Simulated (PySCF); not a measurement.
Single-point calculation, with input and output: CH5FSi (charge −1)

The run: single-point calculation of CH5FSi, charge −1, multiplicity 2. Method and program: CCSD(T)/6-311+G**, UHF (PySCF 2.14.0).

The run did not end well. The geometry is that of the parent species in another charge or spin state. The geometry comes from this level: PBE0-D4/def2-TZVP.

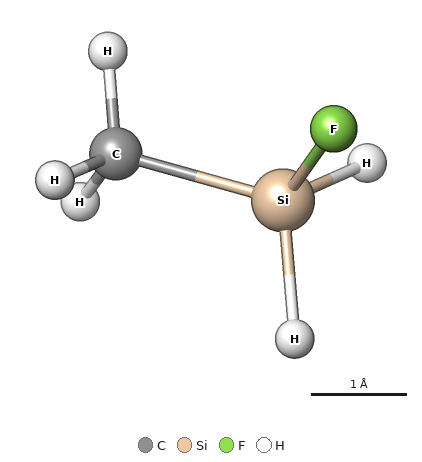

The structure (ball-and-stick view, seen at a tilt). Bond lengths as drawn: C–H 1.09 Å, C–Si 1.85 Å, F–Si 1.60 Å and H–Si 1.48 Å.

## Input (job.py)
```python
from pyscf import gto, scf, cc

molecule = gto.Mole()
molecule.atom = '''
C       -0.521400       0.700300      -0.437000
Si       0.448400      -0.642000       0.395200
F        1.946500      -0.649600      -0.178800
H       -0.562400       0.542500      -1.517100
H       -1.546700       0.713200      -0.056500
H       -0.077200       1.680300      -0.248400
H        0.538700      -0.420800       1.860700
H       -0.133700      -1.981200       0.126000
'''
molecule.spin = 1
molecule.max_memory = 1860
molecule.basis = '6-311+g**'
molecule.verbose = 3
molecule.charge = -1
molecule.build()

mf = scf.UHF(molecule)
mf.conv_tol = 1e-10
mf.kernel()
if not mf.converged:
    mf = mf.newton().run(mf.mo_coeff, mf.mo_occ)

mycc = cc.CCSD(mf, frozen=7)
mycc.kernel()
e_t = mycc.ccsd_t()
energy = mycc.e_tot + e_t
print(f'total energy: {energy:.8f} hartree')
```

Run on 1 thread of Arm Neoverse V1, 24 GiB of memory available, shared host.

Launch command:
```bash
OMP_NUM_THREADS=1 python job.py
```

## The program's output
```
WARN: HOMO 0.041728144713647 >= LUMO 0.041728144713647

SCF not converged.
SCF energy = -429.19385503633 after 50 cycles  <S^2> = 0.7504626  2S+1 = 2.0004625
converged SCF energy = -429.193855036332  <S^2> = 0.7504626  2S+1 = 2.0004625
UCCSD not converged
E(UCCSD) = -429.7031828441884  E_corr = -0.5093278078566614
UCCSD(T) correction = -0.0137525212997591
total energy: -429.71693537 hartree
```

## Outcome

```tsv
quantity	value
outcome	not converged
total energy	−429.716935 hartree
SCF energy	−429.193855 hartree
correlation energy	−0.523080 hartree
(T) correction	−0.013753 hartree
basis functions	104
T1 diagnostic	0.073
⟨S²⟩	0.750
wall time	11 min
peak memory	3.9 GiB
```

## What went wrong

The run did not converge. Its last values are not results. Further notes kept with the run: dipole of an ion depends on the origin; large T1 diagnostic.
